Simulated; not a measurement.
# Relaxation around Hf on the Si site in SiC

Hf on the Si site in SiC, a crystal with space group F4̄3m: charge state −1, in a supercell of 54 atoms whose total spin moment was set to 1 μB. The atoms were relaxed with r²SCAN.

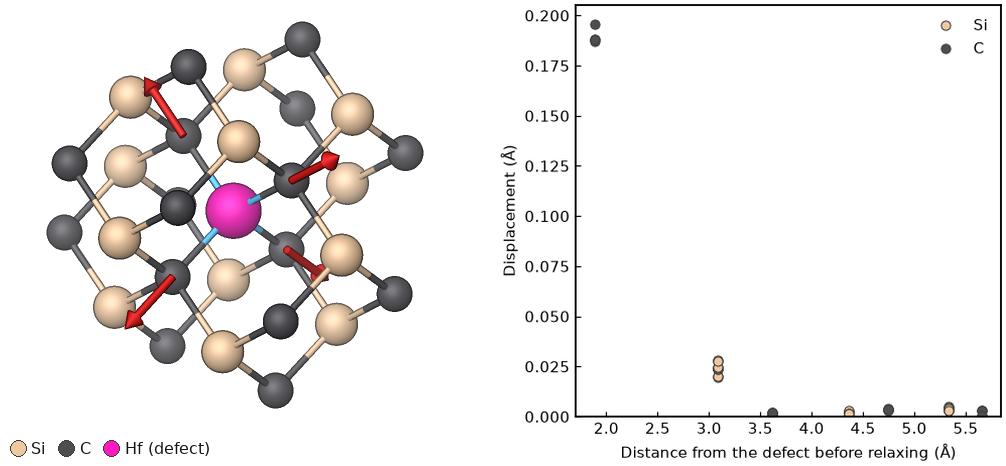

Left: the surroundings of the defect before relaxing, with arrows 8 times as long as the displacements. Right: how far each other atom moves.

The nearest neighbours of the Hf atom are four C. Their distance from it grows from 1.89 to 2.08 Å on average. The largest displacement of another atom is 0.20 Å; beyond 4.6 Å, half the shortest distance between a defect and its periodic image, no atom moves by more than 0.01 Å.

The run (relaxation of atoms, r2SCAN, spin-polarised, HfSi26C27, 54 atoms, charge -1, k-mesh 2×2×2, cutoff 500 eV) took 6.8 min on 4 threads of Arm Neoverse V1, shared host.
